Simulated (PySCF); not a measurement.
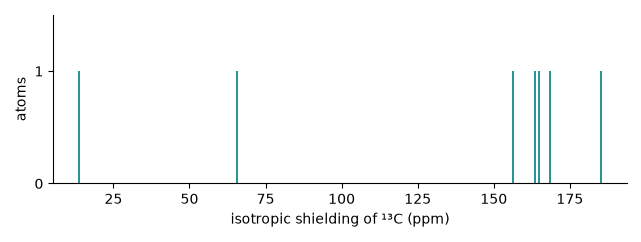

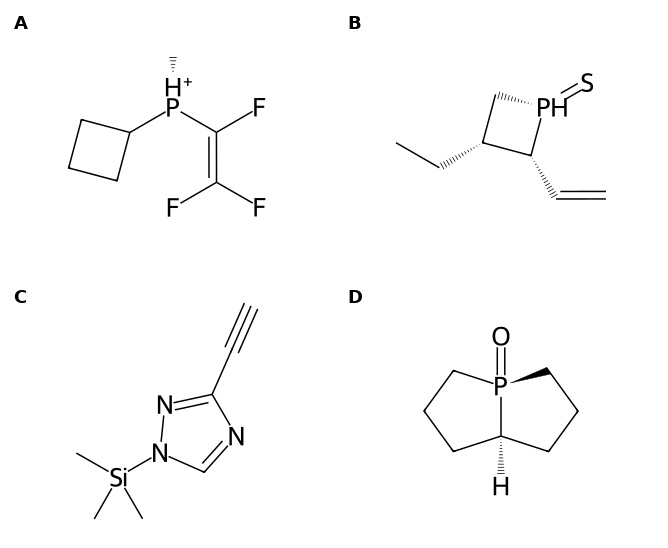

The sticks are computed shieldings of one of the molecules, for one fixed geometry (GFN2-xTB) with near-equal lines merged to their mean. Low shielding means a high chemical shift. Method: GIAO PBE0/pcSseg-1 NMR shielding, non-relativistic, gas phase (PySCF 2.14.0).

Question: Which molecule gives this pattern?

Answer: A, `C[P@H+](C(F)=C(F)F)C1CCC1`. Its 7 C atoms give lines at 13.8, 65.6, 156.5, 163.6, 164.8, 168.5, 185.1 ppm.

The geometry is semi-empirical. Around P, Si such bond lengths and angles can be off by a tenth of an ångström or more and by several degrees, and values that hang on the shape move with them.

Run times: 4 timed runs behind this (PBE0/pcSseg-1 NMR shielding; inputs of 22 atoms) needed 51 to 66 s of wall time each, on one thread of Arm Neoverse V1 or Arm Neoverse V2. The hosts were shared, so the times are rough.
